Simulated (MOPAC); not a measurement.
# PM6-D3 run of CuH2ClO (SMILES [OH2+][Cu-][Cl])

Aim: the adiabatic ionisation energy of CuH2ClO at PM6-D3, from 2 runs. 

Program for the calculation: MOPAC 23.2.5.

5 further runs of the same task are left out: 1 that didn't finish, 4 set aside as unsound or not needed.

## Step 1: The molecule

The species is CuH2ClO (5 atoms), meant as a singlet with charge 0. SMILES: `[OH2+][Cu-][Cl]`. All atoms were displaced at random from a relaxed shape. The run starts from this shape.

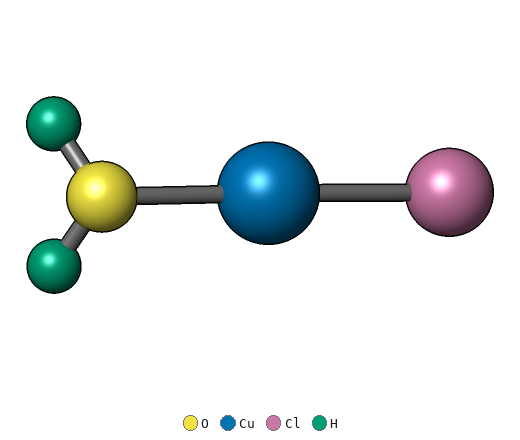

Viewed from a chosen angle; oxygen yellow, copper blue, chlorine pink, hydrogen teal.

## Step 2: A structure relaxation at PM6-D3

Input file run.mop:

```
PM6-D3 DISP GNORM=0.02 SINGLET CYCLES=300 GRADIENTS MULLIK AUX(PRECISION=6) T=10M THREADS=1


O     -0.662418     0.702937    -0.337576
Cu     0.700141    -0.410371     0.451833
Cl     2.160687    -1.645096     1.328708
H     -1.559245     0.470991    -0.136015
H     -0.596452     0.807476    -1.299380
```

The run is started by

```
$ mopac run.mop
```

run.out:

```text
MOPAC v23.2.5
PM6-D3 CALCULATION RESULTS
[...]
 *  GNORM      - EXIT WHEN GRADIENT NORM DROPS BELOW 0.020
[...]
           Empirical Formula: H2 O Cu Cl  =     5 atoms
      MOLECULAR POINT GROUP   :   Cs
[...]
 CYCLE:     1 TIME:   0.008 TIME LEFT: 10.00M  GRAD.:    57.230 HEAT: -51.88120
[...]
 CYCLE:    26 TIME:   0.000 TIME LEFT: 10.00M  GRAD.:     0.016 HEAT: -55.04433
[...]
     SCF FIELD WAS ACHIEVED
[...]
                              SUM =        -55.04433 KCAL/MOL = FINAL HEAT OF FORMATION
          TOTAL ENERGY            =      -1233.32747 EV
          ELECTRONIC ENERGY       =      -2497.35301 EV
          CORE-CORE REPULSION     =       1264.02555 EV
          COSMO AREA              =         95.81 SQUARE ANGSTROMS
          COSMO VOLUME            =         71.01 CUBIC ANGSTROMS
          GRADIENT NORM           =          0.01575          =       0.00704 PER ATOM
          IONIZATION POTENTIAL    =          9.490274 EV
          HOMO LUMO ENERGIES (EV) =         -9.490  0.688
          NO. OF FILLED LEVELS    =         13
          MOLECULAR WEIGHT        =        117.0142         POINT GROUP:  Cs
[...]
                             CARTESIAN COORDINATES
   1    O       -0.720750811     0.698199136    -0.400396196
   2   Cu        0.729985968    -0.444584242     0.480146421
   3   Cl        2.190461699    -1.653824331     1.343319610
   4    H       -1.655955390     0.630866991    -0.178779594
   5    H       -0.680897738     0.989905667    -1.317801736
           Empirical Formula: H2 O Cu Cl  =     5 atoms
      MOLECULAR POINT GROUP   :   Cs
[...]
              NET ATOMIC CHARGES AND DIPOLE CONTRIBUTIONS
  ATOM NO.   TYPE          CHARGE      No. of ELECS.   s-Pop       p-Pop       d-Pop
    1          O          -0.586048        6.5860     1.73376     4.85229
    2         Cu           0.440002       10.5600     0.62024     0.00064     9.93912
    3         Cl          -0.507394        7.5074     1.99377     5.51187     0.00175
    4          H           0.326702        0.6733     0.67330
    5          H           0.326739        0.6733     0.67326
 DIPOLE           X         Y         Z       TOTAL
 POINT-CHG.    -5.434     3.669    -3.481     7.423
 HYBRID        -0.308     0.075    -0.240     0.397
 SUM           -5.742     3.744    -3.720     7.799
[...]
 * JOB ENDED NORMALLY *
[...]
```

Run time: 0.16 s. Hardware: 1 thread of AMD EPYC 7R43 (Zen 3), shared host.

The path in brief:

```csv
step,energy from the first frame kept (eV),largest force (eV/Å)
0,0.0000,2.0938
2,-0.0462,1.3330
4,-0.1105,0.2572
6,-0.1270,0.1704
8,-0.1319,0.0978
10,-0.1346,0.0574
12,-0.1348,0.0234
14,-0.1355,0.0250
16,-0.1361,0.0334
18,-0.1366,0.0438
20,-0.1371,0.0308
22,-0.1372,0.0014
24,-0.1372,0.0007
25,-0.1372,0.0004
```

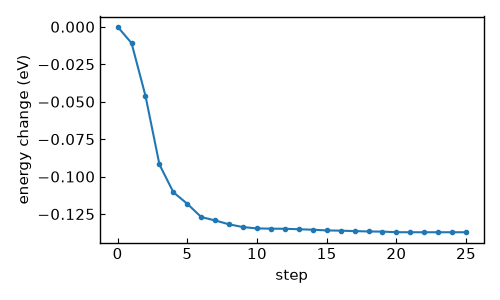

Energy along the run.

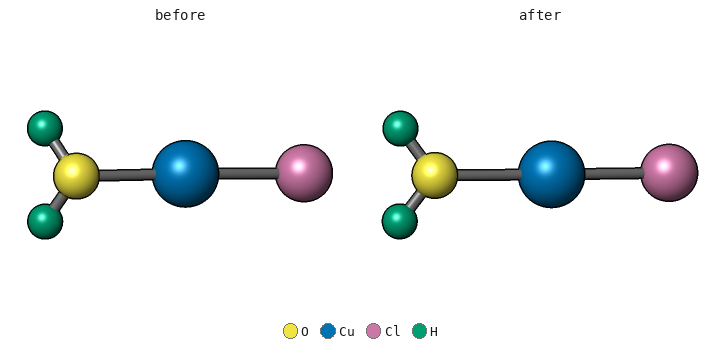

Before and after, at one scale.

After the run. Bond lengths: O1–Cu2 2.046 Å, Cu2–Cl3 2.083 Å, O1–H4 0.963 Å, O1–H5 0.963 Å. Angles: O1–Cu2–Cl3 178.4°, Cu2–O1–H4 123.4°, Cu2–O1–H5 123.3°, H4–O1–H5 106.3°.

## Step 3: The doublet cation: a structure relaxation at PM6-D3

Input file mol.mop:

```
DISP CHARGE=1 GNORM=0.05 CYCLES=300 PM6-D3 AUX(PRECISION=6) T=10M THREADS=1


O     -0.720751 +1     0.698199 +1    -0.400396 +1
Cu     0.729986 +1    -0.444584 +1     0.480146 +1
Cl     2.190462 +1    -1.653824 +1     1.343320 +1
H     -1.655955 +1     0.630867 +1    -0.178780 +1
H     -0.680898 +1     0.989906 +1    -1.317802 +1
```

The run is started by

```
$ mopac mol.mop
```

mol.out:

```text
MOPAC v23.2.5
PM6-D3 CALCULATION RESULTS
[...]
 *  GNORM      - EXIT WHEN GRADIENT NORM DROPS BELOW 0.050
[...]
           Empirical Formula: H2 O Cu Cl  =     5 atoms
      MOLECULAR POINT GROUP   :   Cs
[...]
 CYCLE:     1 TIME:   0.039 TIME LEFT: 10.00M  GRAD.:    62.362 HEAT:  162.2387
[...]
 CYCLE:    32 TIME:   0.000 TIME LEFT: 10.00M  GRAD.:     0.043 HEAT:  157.9929
[...]
     SCF FIELD WAS ACHIEVED
[...]
                              SUM =        157.99287 KCAL/MOL = FINAL HEAT OF FORMATION
          TOTAL ENERGY            =      -1224.08864 EV
          ELECTRONIC ENERGY       =      -2520.31830 EV
          CORE-CORE REPULSION     =       1296.22967 EV
          COSMO AREA              =         93.96 SQUARE ANGSTROMS
          COSMO VOLUME            =         69.73 CUBIC ANGSTROMS
          GRADIENT NORM           =          0.04272          =       0.01911 PER ATOM
          IONIZATION POTENTIAL    =         15.840197 EV
          ALPHA SOMO LUMO (EV)    =        -15.968 -6.032
          BETA  SOMO LUMO (EV)    =        -15.840 -8.846
          NO. OF ALPHA ELECTRONS  =         13
          NO. OF BETA  ELECTRONS  =         12
          MOLECULAR WEIGHT        =        117.0142         POINT GROUP:  C2v
[...]
                             CARTESIAN COORDINATES
   1    O       -0.684433656     0.605392359    -0.397747820
   2   Cu        0.743377613    -0.489876144     0.473846621
   3   Cl        2.128640861    -1.572343944     1.319360009
   4    H       -1.604993993     0.741809728    -0.088466273
   5    H       -0.616235679     1.125110221    -1.226544483
           Empirical Formula: H2 O Cu Cl  =     5 atoms
      MOLECULAR POINT GROUP   :   C2v
[...]
              NET ATOMIC CHARGES AND DIPOLE CONTRIBUTIONS
  ATOM NO.   TYPE          CHARGE      No. of ELECS.   s-Pop       p-Pop       d-Pop
    1          O          -0.658884        6.6589     1.72941     4.92948
    2         Cu           1.082854        9.9171     0.65491     0.00098     9.26126
    3         Cl          -0.170187        7.1702     1.99480     5.17207     0.00331
    4          H           0.373136        0.6269     0.62686
    5          H           0.373081        0.6269     0.62692
 DIPOLE           X         Y         Z       TOTAL
 POINT-CHG.    -4.184     3.258    -2.552     5.885
 HYBRID        -0.182     0.140    -0.110     0.255
 SUM           -4.365     3.398    -2.663     6.140
[...]
                    (S**2)  =    0.752143
[...]
 * JOB ENDED NORMALLY *
[...]
```

Wall time 0.24 s (1 thread of AMD EPYC 7R43 (Zen 3), shared host).

The path in brief:

```csv
step,energy from the first frame kept (eV),largest force (eV/Å)
0,0.0000,1.9376
2,-0.1404,0.9339
4,-0.1660,0.2228
6,-0.1778,0.0864
8,-0.1797,0.0905
10,-0.1825,0.0577
12,-0.1829,0.0281
14,-0.1834,0.0410
16,-0.1839,0.0220
18,-0.1839,0.0179
20,-0.1840,0.0066
22,-0.1840,0.0067
24,-0.1840,0.0054
26,-0.1841,0.0031
28,-0.1841,0.0031
30,-0.1841,0.0017
31,-0.1841,0.0014
```

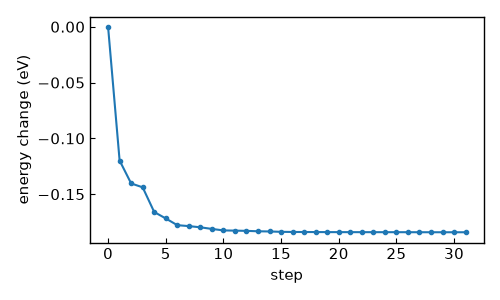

Energy along the run.

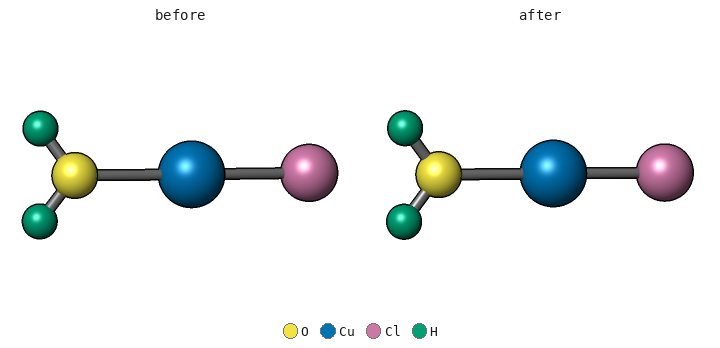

Before and after, at one scale.

After the run. Bond lengths: O1–Cu2 1.999 Å, Cu2–Cl3 1.951 Å, O1–H4 0.981 Å, O1–H5 0.981 Å. Angles: O1–Cu2–Cl3 179.5°, Cu2–O1–H4 127.5°, Cu2–O1–H5 127.5°, H4–O1–H5 105.0°.

## Step 4: Outcome

At PM6-D3:

| quantity | value |
| --- | --- |
| run 1, PM6-D3: total energy at the end | -45.32395 Eh |
| run 1, PM6-D3: dipole moment | 7.80 D |
| run 1, PM6-D3: HOMO energy | -9.49 eV |
| run 1, PM6-D3: LUMO energy | 0.69 eV |
| run 1, PM6-D3: HOMO–LUMO gap | 10.18 eV |
| run 1, PM6-D3: dispersion energy | -4.17 kJ/mol |
| run 1, PM6-D3: heat of formation | -55.0 kcal/mol |
| doublet cation: total energy at the end | -44.98443 Eh |
| doublet cation: HOMO energy (over α and β) | -15.84 eV |
| doublet cation: LUMO energy (over α and β) | -8.85 eV |
| doublet cation: dispersion energy | -4.24 kJ/mol |
| doublet cation: heat of formation | 158.0 kcal/mol |
| doublet cation: ⟨S²⟩ | 0.752 |
| adiabatic ionisation energy (to the doublet cation, no zero-point term) | 9.238 eV |

The adiabatic ionisation energy (to the doublet cation, no zero-point term) is 9.24 eV (213 kcal/mol). The optimisation (run 1, PM6-D3) took 25 steps and changed the energy by -0.137 eV. The optimisation (doublet cation) took 31 steps and changed the energy by -0.184 eV.
